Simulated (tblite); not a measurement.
Run report: GeF$_{5}$ (charge −1), relaxed scan

The run: relaxed scan of GeF$_{5}$, charge −1, SMILES [F][Ge-]([F])([F])([F])[F]. Method and program: GFN2-xTB relaxed scan under a harmonic restraint, gas phase (tblite 0.8.0).

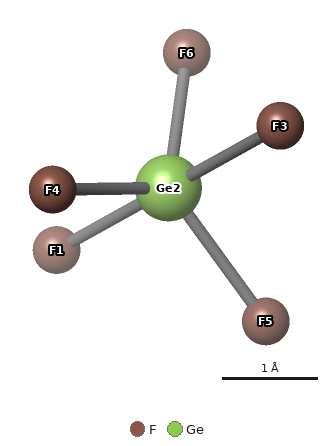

*The structure as given in the input (ball-and-stick view, seen at a tilt; atoms are numbered from 1 in the order of the input). Sticks mark near contacts.*

Bond lengths as drawn: F–Ge 1.76 to 1.77 Å.

### Summary

| quantity | value |
| --- | --- |
| outcome | converged |
| hardware | 1 CPU thread, shared host |
| peak memory | 0.19 GiB |

### Input file
```
{"job": {"xc": "GFN2-xTB", "basis": "xTB", "coordinate": [["a", [4, 1, 0], 0.5], ["a", [4, 1, 2], 0.5], ["a", [4, 1, 3], -0.5], ["a", [4, 1, 5], -0.5]], "kind": "drive"}, "charge": -1, "multiplicity": 1}
F      1.433617    -0.734483    -0.729078
Ge     0.000577     0.000318    -0.003521
F     -1.432741     0.734389     0.721774
F      0.822900     1.552641     0.049661
F     -0.943625    -0.445026    -1.417296
F      0.122395    -1.105849     1.356884
```

The first line tells a small driver script what to run in tblite; the rest is the geometry in Å.

Run as:
```bash
OMP_NUM_THREADS=1 python <driver script> task.json out
```

### Output
```
point  coordinate     E/eV
  0    -22.700     -709.18204
  1    -15.200     -709.16924
  2     -7.700     -709.15785
  3      0.000     -709.15324
  4      7.700     -709.15778
  5     15.200     -709.16914
  6     22.700     -709.18196
  7     30.000     -709.18838
```

Cost: the tblite run behind this (6 atoms in its input) took 0.19 s on one thread of Arm Neoverse V2. The machine was shared with other jobs.
